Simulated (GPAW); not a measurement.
# Where the electrons go in BaS

BaS (space group Fm3̄m, No. 225), with a = 6.444 Å. The map shows the electron density less that of free, spherical, neutral atoms set at the same places, in a plane through a Ba atom and its nearest S neighbour. It comes from a density by PBE in GPAW (a 450 eV cutoff and 5 × 5 × 5 k-points). The geometry is the one relaxed with PBE. Red marks more electrons than in the free atoms, blue fewer; grey discs hide the 0.65 Å about each nucleus in or near the plane.

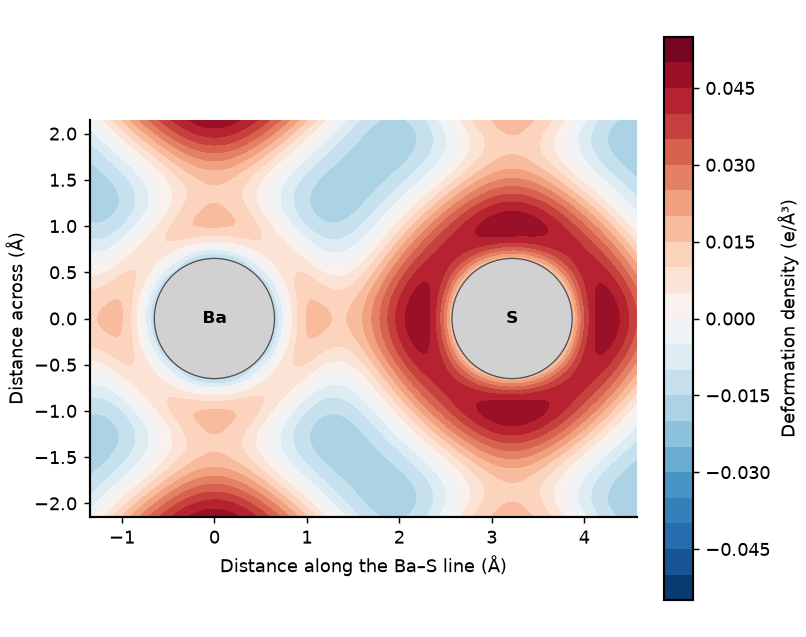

Ba and S are 3.22 Å apart. Along the line between them the deformation density peaks 0.96 Å from S, at 0.051 e/Å³; halfway it is 0.020 e/Å³. Counted over the region closer to an atom than to any other, the charges are S −0.30 e and Ba +0.30 e (positive where electrons were lost). Charges counted in this way are much smaller than oxidation numbers. In the whole cell, more than half an ångström from the nuclei, the deformation density runs from −0.029 to 0.052 e/Å³.

Unless a measurement is named, the values are calculated.

Measured cost: 5.1 s on 4 MPI ranks of Arm Neoverse V1, shared host (GPAW, SCF and density, PBE, BaS, 2 atoms, k-mesh 5×5×5, cutoff 450 eV).
